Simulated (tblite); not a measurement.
**Geometry relaxation of C$_{4}$H$_{13}$FOSSi$_{2}$ (part 2 of 2)**

Continued. System: C$_{4}$H$_{13}$FOSSi$_{2}$, SMILES C[Si](C)(O)S[Si](C)(C)F. Method: GFN2-xTB geometry optimisation, gas phase (tblite 0.8.0). 

Geometry of the input (Å):
```
C  -1.6063  -1.3358  -0.7451
Si -1.6212  0.4623  -0.2843
C  -3.1722  0.8338  0.6789
O  -1.4697  1.4911  -1.5812
S  -0.0060  0.9623  1.0441
Si 1.6619  0.0850  0.0325
C  1.8993  -1.6478  0.6145
C  3.1643  1.1339  0.3709
F  1.4229  0.0678  -1.5450
H  -0.7813  -1.5884  -1.3952
H  -1.5669  -1.9793  0.1371
H  -2.5366  -1.5917  -1.2817
H  -4.0680  0.6470  0.0663
H  -3.2049  1.8860  0.9821
H  -3.2604  0.2237  1.5745
H  -1.1616  2.3808  -1.3531
H  2.7635  -2.1106  0.1341
H  1.0258  -2.2800  0.4001
H  2.0705  -1.6851  1.7045
H  3.0199  2.1544  0.0127
H  3.3773  1.1853  1.4414
H  4.0392  0.7244  -0.1357
```

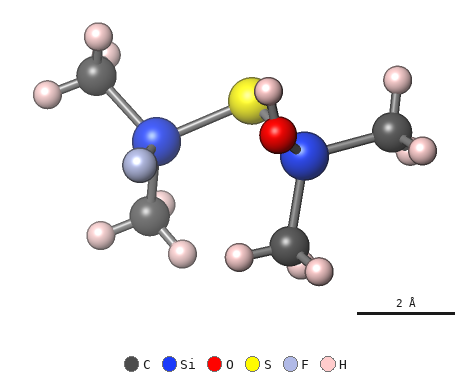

Fig. 1: The geometry at step 98 of the log (ball-and-stick view, seen at a tilt).

Trajectory as extended XYZ, continued:
```
22
Properties=species:S:1:pos:R:3:forces:R:3 step=61 energy=-839.12634
C    -1.6339   -1.3532   -0.8179   -0.0030  -0.0010   0.0040
Si   -1.6814    0.4546   -0.2591    0.0160  -0.0020   0.0110
C    -3.2073    0.9129    0.7688   -0.0040   0.0010   0.0010
O    -1.5660    1.3142   -1.6337    0.0000  -0.0010  -0.0070
S    -0.0104    0.9851    1.0525   -0.0050   0.0030  -0.0140
Si    1.6952    0.0925    0.1151    0.0030  -0.0060  -0.0200
C     1.9375   -1.7158    0.6229    0.0010   0.0080   0.0000
C     3.2049    1.1867    0.4201   -0.0050  -0.0040   0.0030
F     1.4560    0.0835   -1.4961   -0.0050  -0.0020   0.0050
H    -0.7674   -1.5354   -1.4455   -0.0010  -0.0020   0.0050
H    -1.5993   -2.0358    0.0250   -0.0010  -0.0020   0.0040
H    -2.5175   -1.5886   -1.4011   -0.0060  -0.0010   0.0000
H    -4.1121    0.8007    0.1810   -0.0090  -0.0010  -0.0140
H    -3.1552    1.9420    1.1104    0.0020   0.0110   0.0030
H    -3.3019    0.2864    1.6487    0.0060  -0.0110   0.0020
H    -1.2697    2.2208   -1.6541   -0.0020   0.0070   0.0070
H     2.8014   -2.1455    0.1249    0.0030   0.0020  -0.0030
H     1.0734   -2.3228    0.3695   -0.0010   0.0020  -0.0010
H     2.0954   -1.7977    1.6935   -0.0010  -0.0140   0.0050
H     3.0487    2.1886    0.0320    0.0030   0.0030   0.0040
H     3.4156    1.2728    1.4803    0.0070   0.0120   0.0060
H     4.0836    0.7733   -0.0649    0.0030  -0.0010   0.0010
22
Properties=species:S:1:pos:R:3:forces:R:3 step=73 energy=-839.12681
C    -1.6420   -1.3555   -0.8120    0.0000  -0.0060  -0.0010
Si   -1.6783    0.4547   -0.2604   -0.0080  -0.0050  -0.0060
C    -3.2036    0.9151    0.7680   -0.0050  -0.0010   0.0030
O    -1.5688    1.3077   -1.6400    0.0010   0.0030   0.0020
S    -0.0027    0.9938    1.0380    0.0030  -0.0020   0.0080
Si    1.7044    0.0912    0.1111   -0.0060   0.0020   0.0030
C     1.9413   -1.7186    0.6178    0.0010   0.0000   0.0010
C     3.2078    1.1912    0.4272    0.0010  -0.0030   0.0010
F     1.4691    0.0790   -1.4999    0.0000  -0.0010  -0.0050
H    -0.7757   -1.5470   -1.4368    0.0010  -0.0030   0.0010
H    -1.6156   -2.0367    0.0325    0.0030   0.0050   0.0080
H    -2.5263   -1.5855   -1.3965   -0.0020   0.0020  -0.0010
H    -4.1074    0.8131    0.1764   -0.0010  -0.0010  -0.0070
H    -3.1479    1.9404    1.1206    0.0070   0.0030  -0.0010
H    -3.3030    0.2795    1.6408   -0.0010  -0.0050   0.0030
H    -1.2920    2.2206   -1.6577    0.0000   0.0040  -0.0030
H     2.8063   -2.1479    0.1211   -0.0010   0.0020  -0.0030
H     1.0769   -2.3227    0.3580    0.0010   0.0040  -0.0040
H     2.0945   -1.8081    1.6885   -0.0010   0.0020   0.0010
H     3.0504    2.1916    0.0349    0.0050  -0.0050  -0.0010
H     3.4093    1.2834    1.4889   -0.0010   0.0020   0.0010
H     4.0929    0.7803   -0.0482    0.0020   0.0010  -0.0010
22
Properties=species:S:1:pos:R:3:forces:R:3 step=85 energy=-839.12697
C    -1.6439   -1.3574   -0.8088    0.0000  -0.0020   0.0020
Si   -1.6781    0.4542   -0.2624   -0.0040   0.0030   0.0040
C    -3.2035    0.9142    0.7666    0.0000   0.0030  -0.0010
O    -1.5690    1.3089   -1.6410    0.0020  -0.0020   0.0010
S    -0.0024    0.9916    1.0381   -0.0070   0.0040   0.0000
Si    1.7057    0.0931    0.1100    0.0020   0.0000  -0.0010
C     1.9420   -1.7170    0.6144    0.0000   0.0000  -0.0010
C     3.2100    1.1915    0.4294   -0.0010  -0.0020   0.0000
F     1.4716    0.0790   -1.5015    0.0000   0.0060   0.0010
H    -0.7778   -1.5549   -1.4318    0.0020   0.0010   0.0000
H    -1.6193   -2.0327    0.0405    0.0030  -0.0040   0.0030
H    -2.5287   -1.5885   -1.3919   -0.0020   0.0000  -0.0020
H    -4.1067    0.8185    0.1724    0.0040   0.0020   0.0000
H    -3.1426    1.9381    1.1230   -0.0030  -0.0030   0.0020
H    -3.3072    0.2751    1.6366    0.0020   0.0010  -0.0050
H    -1.2985    2.2238   -1.6592    0.0000  -0.0030   0.0010
H     2.8082   -2.1445    0.1181   -0.0010  -0.0030   0.0000
H     1.0778   -2.3194    0.3502    0.0030  -0.0030  -0.0020
H     2.0925   -1.8095    1.6852   -0.0010   0.0020  -0.0010
H     3.0560    2.1910    0.0336    0.0050  -0.0040   0.0000
H     3.4069    1.2862    1.4918   -0.0030   0.0010  -0.0010
H     4.0968    0.7780   -0.0408   -0.0020   0.0010  -0.0010
22
Properties=species:S:1:pos:R:3:forces:R:3 step=98 energy=-839.12720
C    -1.6457   -1.3625   -0.7978    0.0030   0.0000   0.0020
Si   -1.6793    0.4526   -0.2619    0.0050  -0.0040   0.0000
C    -3.2054    0.9171    0.7634    0.0030   0.0010   0.0010
O    -1.5654    1.3006   -1.6441   -0.0050  -0.0010   0.0020
S    -0.0039    0.9929    1.0380    0.0020  -0.0010   0.0000
Si    1.7050    0.0988    0.1060   -0.0040  -0.0030   0.0020
C     1.9426   -1.7137    0.6023    0.0020  -0.0030   0.0010
C     3.2130    1.1891    0.4344   -0.0030  -0.0010   0.0000
F     1.4726    0.1014   -1.5055    0.0000  -0.0050   0.0010
H    -0.7790   -1.5642   -1.4190   -0.0010   0.0030  -0.0020
H    -1.6204   -2.0316    0.0565    0.0000  -0.0020  -0.0020
H    -2.5302   -1.5981   -1.3798    0.0030   0.0020   0.0040
H    -4.1060    0.8397    0.1629    0.0020   0.0000   0.0010
H    -3.1355    1.9347    1.1354   -0.0020   0.0040   0.0000
H    -3.3201    0.2668    1.6236   -0.0050  -0.0010  -0.0010
H    -1.3080    2.2192   -1.6625    0.0030  -0.0030  -0.0030
H     2.8143   -2.1369    0.1123    0.0010   0.0020  -0.0070
H     1.0835   -2.3201    0.3308   -0.0010   0.0040  -0.0040
H     2.0861   -1.8084    1.6739   -0.0030   0.0000   0.0030
H     3.0715    2.1852    0.0258    0.0060   0.0010   0.0030
H     3.3973    1.2929    1.4982   -0.0030   0.0050  -0.0010
H     4.1024    0.7640   -0.0204   -0.0010   0.0010  -0.0010
22
Properties=species:S:1:pos:R:3:forces:R:3 step=110 energy=-839.12742
C    -1.6441   -1.3672   -0.7859    0.0000   0.0000   0.0000
Si   -1.6791    0.4495   -0.2558   -0.0010  -0.0020  -0.0040
C    -3.2074    0.9210    0.7631    0.0010   0.0000   0.0000
O    -1.5691    1.2881   -1.6441    0.0010   0.0010   0.0000
S    -0.0031    0.9979    1.0392    0.0020  -0.0010  -0.0010
Si    1.7042    0.1047    0.1037   -0.0020   0.0000   0.0040
C     1.9424   -1.7103    0.5895    0.0000  -0.0030   0.0000
C     3.2150    1.1886    0.4395    0.0010   0.0020   0.0010
F     1.4704    0.1127   -1.5074    0.0020   0.0010  -0.0030
H    -0.7789   -1.5680   -1.4096   -0.0020   0.0010   0.0000
H    -1.6162   -2.0362    0.0684    0.0010   0.0030   0.0000
H    -2.5299   -1.6036   -1.3656    0.0020  -0.0030   0.0020
H    -4.1025    0.8626    0.1524   -0.0020   0.0010   0.0010
H    -3.1283    1.9330    1.1483    0.0000   0.0020   0.0010
H    -3.3403    0.2614    1.6135    0.0000  -0.0010   0.0010
H    -1.3084    2.2055   -1.6721    0.0030  -0.0020   0.0000
H     2.8190   -2.1265    0.1021   -0.0010  -0.0020  -0.0010
H     1.0872   -2.3165    0.3061   -0.0010   0.0000  -0.0010
H     2.0778   -1.8131    1.6615   -0.0010  -0.0020   0.0000
H     3.0888    2.1816    0.0187   -0.0030   0.0010  -0.0010
H     3.3848    1.3027    1.5046    0.0000   0.0030   0.0020
H     4.1072    0.7515    0.0022    0.0010   0.0010   0.0000
22
Properties=species:S:1:pos:R:3:forces:R:3 step=122 energy=-839.12754
C    -1.6440   -1.3709   -0.7774    0.0010   0.0000   0.0000
Si   -1.6814    0.4479   -0.2552    0.0010   0.0020   0.0030
C    -3.2090    0.9243    0.7630    0.0030  -0.0010   0.0000
O    -1.5703    1.2816   -1.6462    0.0010   0.0010   0.0000
S    -0.0036    0.9975    1.0379   -0.0060   0.0030   0.0030
Si    1.7057    0.1070    0.1043   -0.0020  -0.0020  -0.0050
C     1.9402   -1.7113    0.5792    0.0000  -0.0010   0.0000
C     3.2150    1.1916    0.4445   -0.0010   0.0010   0.0000
F     1.4764    0.1225   -1.5078   -0.0020   0.0010  -0.0030
H    -0.7813   -1.5702   -1.4049    0.0010  -0.0020  -0.0030
H    -1.6077   -2.0353    0.0801   -0.0010  -0.0020   0.0010
H    -2.5315   -1.6149   -1.3512   -0.0020   0.0000   0.0030
H    -4.1028    0.8802    0.1491    0.0000  -0.0010  -0.0010
H    -3.1221    1.9317    1.1585    0.0020   0.0020  -0.0010
H    -3.3511    0.2579    1.6066    0.0020  -0.0020   0.0010
H    -1.2959    2.1948   -1.6789    0.0020   0.0010   0.0000
H     2.8190   -2.1249    0.0937    0.0020  -0.0010  -0.0010
H     1.0860   -2.3142    0.2857   -0.0020  -0.0010   0.0000
H     2.0688   -1.8226    1.6511    0.0000  -0.0010   0.0020
H     3.0929    2.1797    0.0114   -0.0020   0.0040  -0.0010
H     3.3758    1.3175    1.5095   -0.0010   0.0000   0.0040
H     4.1105    0.7494    0.0193    0.0030  -0.0010   0.0000
22
Properties=species:S:1:pos:R:3:forces:R:3 step=135 energy=-839.12763
C    -1.6425   -1.3731   -0.7735    0.0000   0.0000   0.0010
Si   -1.6792    0.4471   -0.2549   -0.0010  -0.0010  -0.0010
C    -3.2071    0.9246    0.7617   -0.0020   0.0010   0.0020
O    -1.5666    1.2819   -1.6451    0.0030   0.0000  -0.0010
S    -0.0038    0.9986    1.0400   -0.0020  -0.0020   0.0010
Si    1.7035    0.1074    0.1030    0.0000   0.0020   0.0000
C     1.9369   -1.7122    0.5742    0.0010   0.0000   0.0000
C     3.2111    1.1939    0.4455    0.0020   0.0000   0.0000
F     1.4716    0.1273   -1.5087    0.0010  -0.0010  -0.0020
H    -0.7854   -1.5732   -1.4086   -0.0020   0.0020   0.0000
H    -1.5973   -2.0347    0.0858   -0.0020  -0.0020  -0.0020
H    -2.5351   -1.6204   -1.3380    0.0000   0.0010   0.0030
H    -4.1004    0.8833    0.1468    0.0020  -0.0010   0.0010
H    -3.1180    1.9314    1.1584   -0.0010   0.0000   0.0000
H    -3.3511    0.2572    1.6042    0.0000   0.0000   0.0000
H    -1.2753    2.1899   -1.6773    0.0000   0.0000  -0.0020
H     2.8166   -2.1249    0.0895    0.0010   0.0000   0.0000
H     1.0832   -2.3142    0.2774    0.0010   0.0010   0.0000
H     2.0633   -1.8261    1.6461    0.0000   0.0010   0.0000
H     3.0897    2.1807    0.0086   -0.0010  -0.0020   0.0010
H     3.3665    1.3237    1.5111    0.0000  -0.0010  -0.0020
H     4.1091    0.7513    0.0260    0.0000   0.0010   0.0020
```

Results in brief:

- outcome: converged
- total energy: −839.1276 eV
- hardware: 1 CPU thread, shared host
- wall time: 1.2 s
- peak memory: 0.19 GiB

Hardware: one thread of Arm Neoverse V2. The machine was shared with other jobs.
